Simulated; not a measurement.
The system is Si(111)-(1x1)-Bi, T4 site, H below.

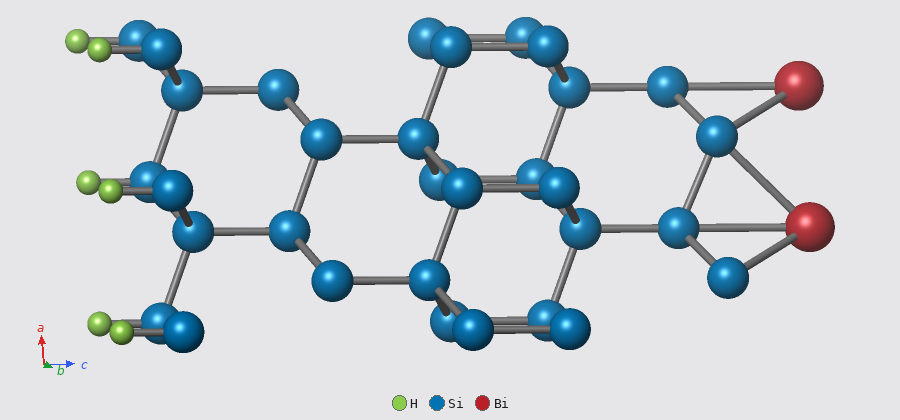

The structure (hydrogen green, silicon blue, bismuth red). 2×1×1 cells are drawn. Some periodic images of atoms are drawn too.

The cell holds 12 atoms: 1 H, 10 Si and 1 Bi. Cell: a = 3.840 Å, b = 3.840 Å, c = 34.424 Å, α = 90.0°, β = 90.0°, γ = 120.0°. Vacuum lies along c.

```
H Si Bi
1.0
     3.83959    0.00000    0.00000
    -1.91979    3.32518    0.00000
     0.00000    0.00000   34.42380
H Si Bi
1 10 1
Direct
  0.00000 0.00000 0.26132
  0.00000 0.00000 0.30502
  0.66667 0.33333 0.32779
  0.66667 0.33333 0.39609
  0.33333 0.66667 0.41886
  0.33333 0.66667 0.48766
  0.00000 0.00000 0.51096
  0.00000 0.00000 0.57972
  0.66667 0.33333 0.60295
  0.66667 0.33333 0.67263
  0.33333 0.66667 0.70003
  0.66667 0.33333 0.76602
```

Level of theory: plane-wave DFT, PBE, built-in PAW. Run with cutoff 420 eV, 12×12×1 k-mesh, smearing width 0.05 eV, surface Si(111)-(1x1)-Bi, T4 site, H below. The in-plane lattice is held at a typed value, so part of the relaxation answers the strain against the functional's own lattice constant. Image-potential states are missing at this level, since the potential falls off too fast in the vacuum.

Shares of the projected weight; 12 atomic layers.

Q: Predict the electronic bands.

An even count of 56 valence electrons could fill 28 bands, but bands overlap in energy here, so the system is a metal. Of the bands kept, 2 cross the Fermi level on this path.

The electronic bands at the labelled points (eV, zero at the Fermi level):

```csv
point,band 25,band 26,band 27,band 28,band 29,band 30,band 31,band 32
Γ,-0.43,-0.15,-0.15,1.15,1.61,1.85,2.15,2.41
M,-1.94,-1.81,-1.42,-0.27,0.02,0.79,1.03,1.08
K,-2.58,-2.45,-2.43,-1.78,0.30,0.60,1.86,2.11
Γ,-0.43,-0.15,-0.15,1.15,1.61,1.85,2.15,2.41
```

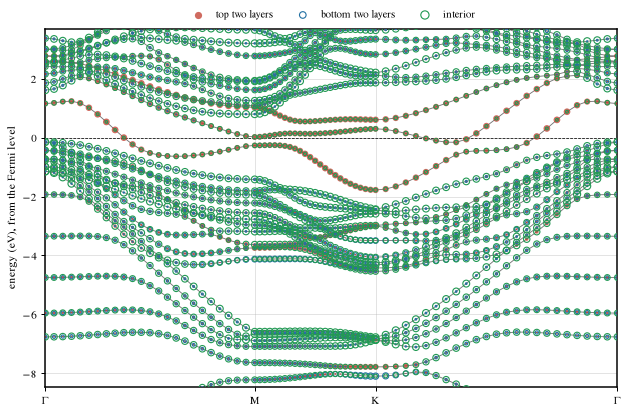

Electronic bands along the path; dots are coloured as in the legend, and their area grows with the weight.

Wall times in the study that this comes from, which may hold more runs than are used here (Si10BiH, 12 atoms, k-mesh 12×12×1, cutoff 420 eV), all on 4 threads of Intel Xeon Platinum 8559C (Emerald Rapids), shared host:

| run | level | runs | wall time |
| --- | --- | --- | --- |
| relaxation of atoms | PBE | 1 | 43 s |
| SCF, bands and DOS | PBE | 1 | 35 s |
| SCF and bands | PBE, spin-orbit | 2 | 3 to 3.2 min each |
| SCF, bands and DOS (altered settings) | PBE | 1 | 50 s |

[Logs are printed without paths, hosts, clocks, repeated set-up lines and the standing remarks that a program may print on its own settings, such as how far it seeks lower states.]

[Hosts, paths, dates, database ids (printed as entryN), source tags and the programs' standing remarks are cut or masked in the printed files.]

[Maps of the electrostatic potential energy from the program leave out the sawtooth potential of an applied field or a dipole correction, so their vacuum need not be flat; planar profiles and work functions include it.]
